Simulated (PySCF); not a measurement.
# N2H3 (hydrazinyl radical) at 6 levels

Wanted: a comparison of 6 runs (U-r2SCAN/STO-3G, U-wB97X-V/STO-3G, UB2PLYP/STO-3G, UPBE/STO-3G, UPBE0/STO-3G, USVWN5/STO-3G) of N2H3 (hydrazinyl radical). Input form: a Python script.

The results are computed with PySCF 2.14.0.

2 further runs of the same task are left out: 2 set aside as unsound or not needed.

### 1 The structure to begin with

N2H3 has 5 atoms, charge 0, and is taken as a doublet. SMILES: `[NH]N`. The N2–H4 distance was set to 1.511 Å, away from the relaxed value. At this shape a bond of the SMILES string is far longer than usual.

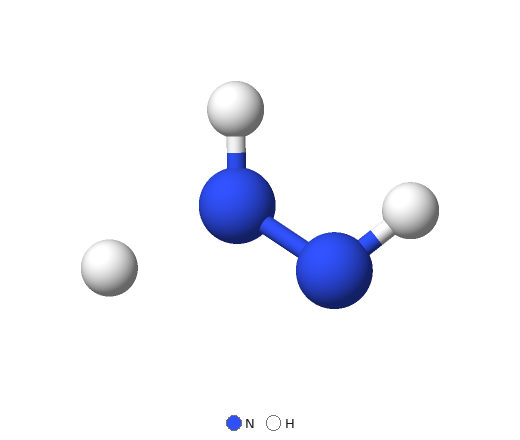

Viewed from a chosen angle; nitrogen blue, hydrogen white.

### 2 The energy at U-r2SCAN/STO-3G (run 1)

File job.py:

```python
from pyscf import gto, dft

molecule = gto.Mole()
molecule.atom = '''
N    0.263553  -0.996398   0.589833
N    0.322493   0.057262  -0.232657
H    1.210993  -1.129798   0.947063
H   -1.030950   0.592300  -0.640030
H    1.038513   0.763232  -0.121037
'''
molecule.basis = 'sto-3g'
molecule.spin = 1
molecule.verbose = 3
molecule.max_memory = 1860
molecule.charge = 0
molecule.build()

mf = dft.UKS(molecule)
mf.xc = 'r2scan'
mf.grids.level = 5
mf.conv_tol = 1e-10
mf.kernel()
if not mf.converged:
    mf = mf.newton().run(mf.mo_coeff, mf.mo_occ)

etot = mf.e_tot
print('E = %.10f Eh' % etot)
```

The run is started by

```sh
$ OMP_NUM_THREADS=1 python job.py
```

Output:

```text
WARN: HOMO -0.0982888483820711 >= LUMO -0.0982888483820678

converged SCF energy = -109.613752584119  <S^2> = 0.75729017  2S+1 = 2.0072769
E = -109.6137525841 Eh
```

Run time: 6 s. Hardware: 1 thread of Arm Neoverse V1, shared host; peak memory 0.19 GiB.

### 3 The energy at U-wB97X-V/STO-3G (run 2)

File run.py:

```python
from pyscf import gto, dft

system = gto.M(
    atom='''
N      0.263553    -0.996398     0.589833
N      0.322493     0.057262    -0.232657
H      1.210993    -1.129798     0.947063
H     -1.030950     0.592300    -0.640030
H      1.038513     0.763232    -0.121037
''',
    verbose=3,
    basis='sto-3g',
    max_memory=1860,
    spin=1,
)

ks = dft.UKS(system)
ks.xc = 'wb97x-v'
ks.conv_tol = 1e-10
ks.nlcgrids.level = 1
ks.grids.level = 5
ks.kernel()
if not ks.converged:
    ks = ks.newton().run(ks.mo_coeff, ks.mo_occ)

e_final = ks.e_tot
print('E(%s) = %.9f' % ('WB97X-V', e_final))
```

The run is started by

```sh
$ OMP_NUM_THREADS=1 python run.py
```

Output:

```text
WARN: HOMO -0.0587054035173852 >= LUMO -0.0587054035173884

converged SCF energy = -109.631271390114  <S^2> = 0.75571045  2S+1 = 2.0057023
E(WB97X-V) = -109.631271390
```

Wall time 22 s (1 thread of Arm Neoverse V1, shared host); peak memory 0.18 GiB.

Runs 3 to 4 aren't shown in full; the table further down has their settings and results.

### 4 The energy at UPBE0/STO-3G (run 5)

File calc.py:

```python
from pyscf import gto, dft

mol = gto.M(
    atom=[
    ('N', (0.263553, -0.996398, 0.589833)),
    ('N', (0.322493, 0.057262, -0.232657)),
    ('H', (1.210993, -1.129798, 0.947063)),
    ('H', (-1.030950, 0.592300, -0.640030)),
    ('H', (1.038513, 0.763232, -0.121037)),
],
    spin=1,
    verbose=3,
    max_memory=1860,
    basis='sto-3g',
    charge=0,
)

mf = dft.UKS(mol)
mf.xc = 'pbe0'
mf.grids.level = 5
mf.conv_tol = 1e-10
mf.kernel()
if not mf.converged:
    mf = mf.newton().run(mf.mo_coeff, mf.mo_occ)

e_tot = mf.e_tot
print('E = %.10f Eh' % e_tot)
```

The run is started by

```sh
$ OMP_NUM_THREADS=1 python calc.py
```

Output:

```text
WARN: HOMO -0.0851966896473444 >= LUMO -0.0851966896473455

converged SCF energy = -109.544411655519  <S^2> = 0.7563867  2S+1 = 2.0063765
E = -109.5444116555 Eh
```

Wall time 4.2 s (1 thread of Arm Neoverse V1, shared host); peak memory 0.18 GiB.

### 5 A single-point energy at USVWN5/STO-3G (run 6)

File input.py:

```python
from pyscf import gto, dft

mol = gto.Mole()
mol.atom = [
    ('N', (0.263553, -0.996398, 0.589833)),
    ('N', (0.322493, 0.057262, -0.232657)),
    ('H', (1.210993, -1.129798, 0.947063)),
    ('H', (-1.030950, 0.592300, -0.640030)),
    ('H', (1.038513, 0.763232, -0.121037)),
]
mol.basis = 'sto-3g'
mol.max_memory = 1860
mol.verbose = 3
mol.spin = 1
mol.build()

ks = dft.UKS(mol, xc='svwn')
ks.conv_tol = 1e-10
ks.grids.level = 5
ks.kernel()
if not ks.converged:
    ks = ks.newton().run(ks.mo_coeff, ks.mo_occ)

energy = ks.e_tot
print('E = %.10f Eh' % energy)
```

The run is started by

```sh
$ OMP_NUM_THREADS=1 python input.py
```

Output:

```text
converged SCF energy = -108.732966044491  <S^2> = 0.75150082  2S+1 = 2.0015003
E = -108.7329660445 Eh
```

Run time: 2.5 s. Hardware: 1 thread of Arm Neoverse V1, shared host; peak memory 0.13 GiB.

### 6 Overview of the runs

| run | level | nlc grid | frozen core orbitals | energy (Eh) | dipole moment (D) | HOMO energy (eV) | LUMO energy (eV) | wall time |
| --- | --- | --- | --- | --- | --- | --- | --- | --- |
| 1 | U-r2SCAN/STO-3G | – | – | -109.613753 | 2.37 | -1.06 | 1.18 | 6 s |
| 2 | U-wB97X-V/STO-3G | 1 | – | -109.631271 | 2.40 | -4.81 | 4.82 | 22 s |
| 3 | UB2PLYP/STO-3G | – | 2 | -109.478009 | 2.33 | -4.22 | 4.17 | 4.2 s |
| 4 | UPBE/STO-3G | – | – | -109.535270 | 2.37 | -0.57 | 1.08 | 3.6 s |
| 5 | UPBE0/STO-3G | – | – | -109.544412 | 2.40 | -2.36 | 2.36 | 4.2 s |
| 6 | USVWN5/STO-3G | – | – | -108.732966 | 2.46 | -0.23 | 1.15 | 2.5 s |

### 7 What came out

```
                                 quantity          value
                      run 6: total energy  -108.73297 Eh
                     run 6: dipole moment         2.46 D
run 6: HOMO energy (highest over α and β)       -0.23 eV
 run 6: LUMO energy (lowest over α and β)        1.15 eV
                              run 6: ⟨S²⟩          0.752
```

The dipole moment (its size) runs from 2.33 D (UB2PLYP/STO-3G) to 2.46 D (USVWN5/STO-3G). A double hybrid's value is that of its SCF part. Totals of different functionals can't be ranked against each other. In runs 1, 2, 3, 4, 5, 6 the basis is minimal, so the values are rough. All runs together took 42 s, the longest 22 s.
